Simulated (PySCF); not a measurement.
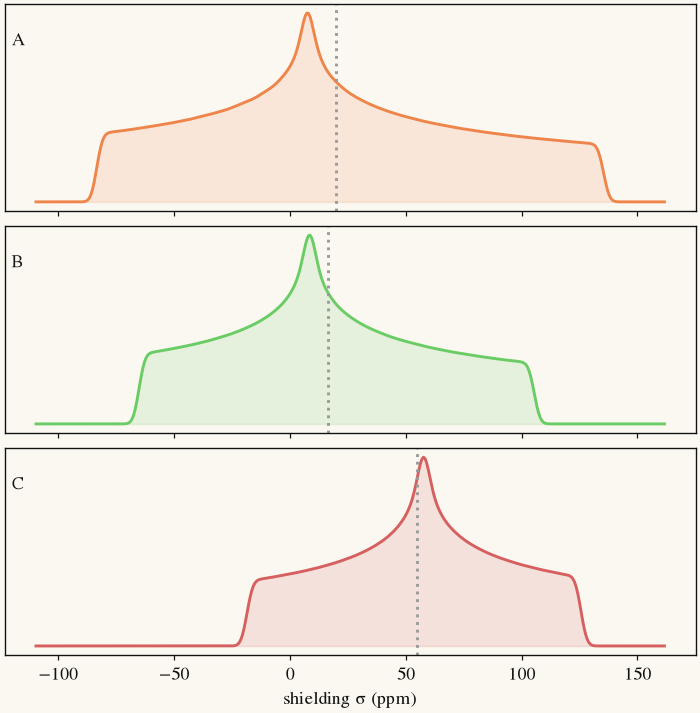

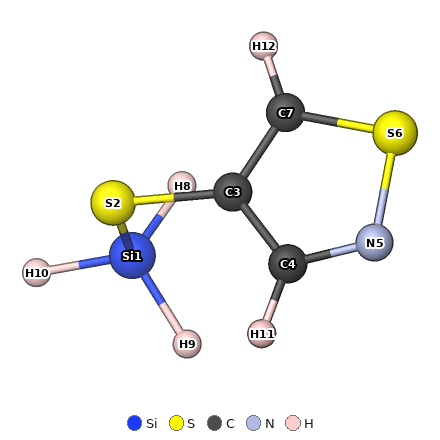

Static powder patterns (¹³C) from GIAO shielding tensors of C₃H₅NS₂Si, SMILES [SiH3]Sc1cnsc1, PBE0/pcSseg-1 (IEF-PCM tetrahydrofuran) with PySCF 2.14.0, at a PBE0-D3(BJ)/def2-SVP geometry (no frequency check); absolute shielding, one fixed geometry of the isolated molecule without any motion, no dipolar terms. The dotted line is the isotropic value; skew is 3(σiso − σ22)/span.

**The panels belong to C3, C4 and C7. Which is which?**

panel A: C7, σ11, σ22, σ33 = −83, 8, 135 ppm, isotropic 20, span 219 ppm, skew 0.17; panel B: C4, σ11, σ22, σ33 = −65, 9, 105 ppm, isotropic 16, span 171 ppm, skew 0.14; panel C: C3, σ11, σ22, σ33 = −18, 58, 126 ppm, isotropic 55, span 144 ppm, skew −0.06.

Known limits of this run: one conformer of a flexible molecule.

Time and hardware: the PBE0/pcSseg-1 NMR shielding run behind this (12 atoms in its input) took 42 s on one thread (processor not recorded).
